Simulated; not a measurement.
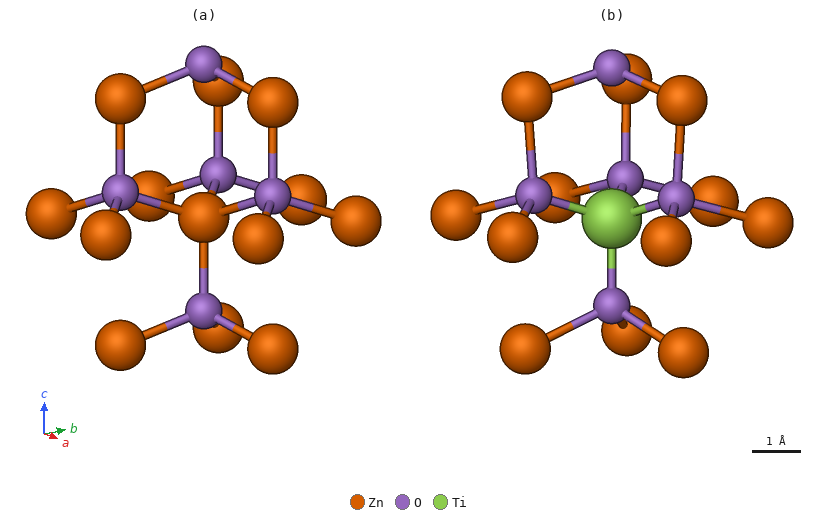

Left: perfect ZnO. Right: the same region with one point defect, after relaxing the atoms in a supercell of 192 sites. Style: ball-and-stick. Shown: the atoms within 3.3 Å of one point, from a free direction.

Level of theory: DFT, PBEsol, PAW, plane waves. Settings: plane-wave cutoff 420 eV; k-point mesh 1 × 1 × 1; mesh shifted by (0.25, 0.25, 0.25); no spin polarisation. Fermi-Dirac smearing of 0.01 eV. A uniform background neutralises the charged cell. The axes drawn are those of the host's conventional cell.

Question: Which defect is it?

Answer: A zinc atom is replaced by titanium.

The charge state of the cell is +2.

Question: How does the lattice respond?

Answer: In the host the Zn atom has 4 O at 1.97 to 1.98 Å; the Ti atom ends with 4 O at 1.84 Å. Of the host's atoms, an oxygen atom moves furthest from its site, by 0.14 Å.

Limits of the set-up: the cell is charged, on a uniform background, and energies carry no finite-size correction.

The PBEsol relaxation behind this (192 atoms in its input) took 33 s of wall time on one NVIDIA GB300 GPU, with 8 threads of Arm Neoverse V2. The machine was shared, so the time is rough. The program was a development build.
